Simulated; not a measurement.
# Cl6In4P2: what the fields show

Input file:

```
crystal:
  periodic: [false, false, false]
  atoms:
    - {symbol: In, position_ang: [1.570655, 0.716909, -1.245226]}
    - {symbol: In, position_ang: [-1.836143, 1.051915, -0.606985]}
    - {symbol: In, position_ang: [0.164449, 1.060669, 1.921918]}
    - {symbol: In, position_ang: [-0.546467, -2.007977, 0.438361]}
    - {symbol: P, position_ang: [0.256181, 2.535032, -0.211754]}
    - {symbol: P, position_ang: [-1.984668, -0.350580, 1.571309]}
    - {symbol: Cl, position_ang: [-0.168738, -4.286171, 0.145930]}
    - {symbol: Cl, position_ang: [-3.592243, 1.482965, -2.105203]}
    - {symbol: Cl, position_ang: [1.217878, 1.505321, 3.972993]}
    - {symbol: Cl, position_ang: [3.361837, 0.255044, -2.658382]}
    - {symbol: Cl, position_ang: [1.896718, -0.976120, 0.803289]}
    - {symbol: Cl, position_ang: [-0.339480, -0.987007, -2.026259]}
basis:
  gaussian: {orbitals: def2-SVP, initial_orbitals: start.molden}
hamiltonian: {xc: pbe0, dispersion: d4}
scf: {omitted_lower_state_checks: [starts]}
output: {orbitals: {seedname: orbitals}}
```

Command:

```sh
dft run in.yaml --threads 4 --pin off --events-out ev --progress --plain --max-ram 6963MiB
```

Geometry: r2SCAN-D4/def2-SVP; core potentials replace the inner electrons of In.

Method: RKS PBE0-D4/def2-SVP.

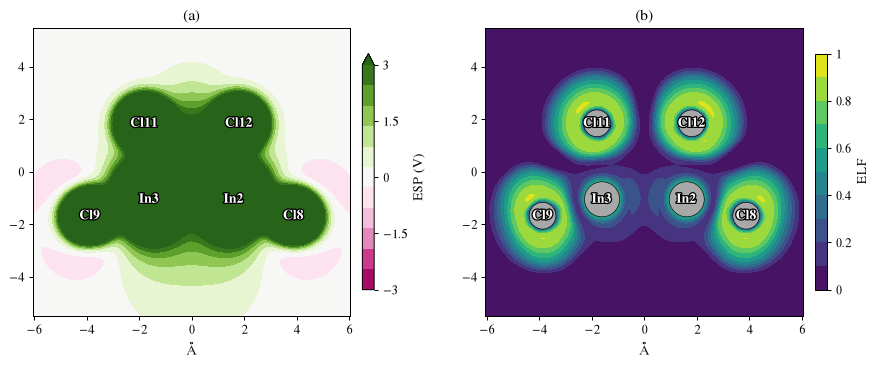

Figure 1. (a) molecular electrostatic potential; (b) ELF on the plane of atoms Cl8, In2 and Cl12. Grey discs cover the atomic cores in the ELF map.

> Read the bonding off the picture.

- The section cuts through In and Cl sites.
- In–Cl (2.35 Å): the ELF peaks at about 0.80 in the valence shell of Cl, 0.8 Å from its nucleus, and drops to about 0.15 between the two atoms.
- The ELF also peaks beside Cl9, Cl8, Cl11 and Cl12, away from the bonds: lone-pair regions.
- In this plane, outside the dense part of the molecule, the potential is most negative (−0.5 V) near Cl8 and Cl9.

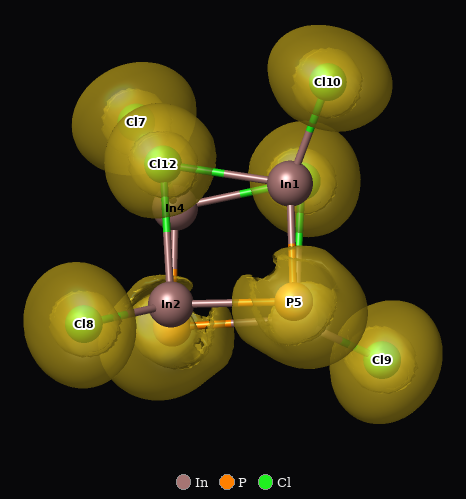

Figure 2. Isosurface of the electron localisation function at 0.75 (yellow), seen at an oblique angle. Core shells and regions of very low density are left out.

> Identify the bonds, lone pairs and shells in this picture.

The ELF exceeds this value in six regions wrapped around Cl (the valence shell of each) and two regions wrapped around P (the valence shell of each). Profiles from the grid: In–Cl (2.33 Å): the ELF peaks at about 0.80 in the valence shell of Cl, 0.8 Å from its nucleus, and drops to about 0.15 between the two atoms. In–P (2.47 Å): the ELF peaks at about 0.80 in the valence shell of P, 1.0 Å from its nucleus, and drops to about 0.20 between the two atoms.

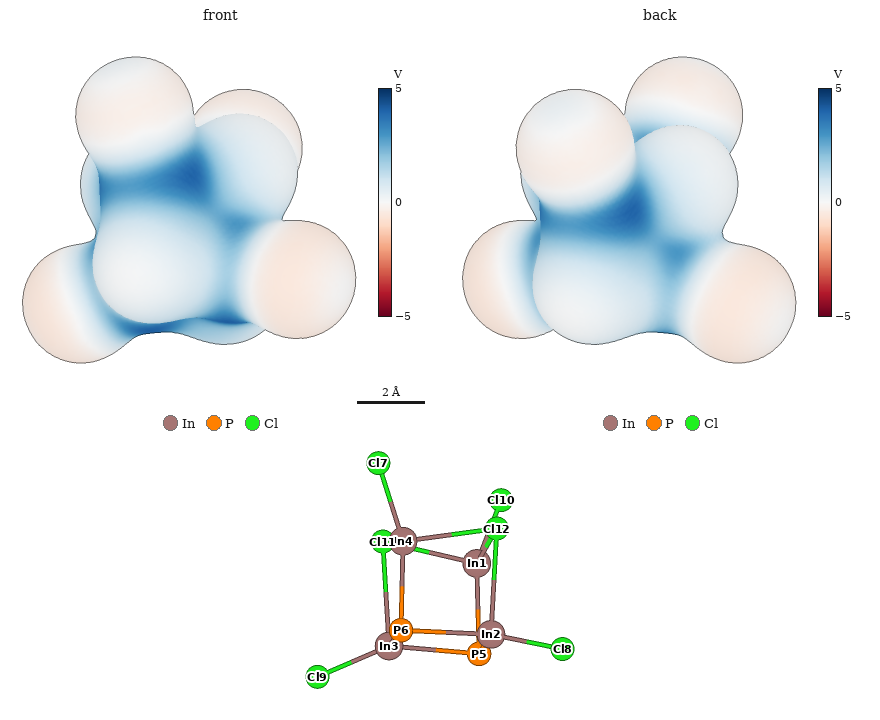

Figure 3. The electrostatic potential painted on the density surface at 0.004 e/bohr³, seen from the front and from behind; red is negative and blue positive. The bare structure is drawn below in the same view.

> Describe the electrostatic potential map.

The most negative region (about −0.5 V) lies over Cl8 and Cl9, the most positive (about +4.0 V) over In1, In2, In3 and In4. Cl7 shows a σ-hole: about +0.2 V at the tip opposite its bond, against about −0.2 V on its flanks. Cl10 shows a σ-hole: about +0.3 V at the tip opposite its bond, against about −0.2 V on its flanks.

The PBE0-D4/def2-SVP single point behind this (12 atoms in its input) needed 21 s of wall time on 4 threads of Arm Neoverse V2. The host was shared with other jobs. The program was a development build.
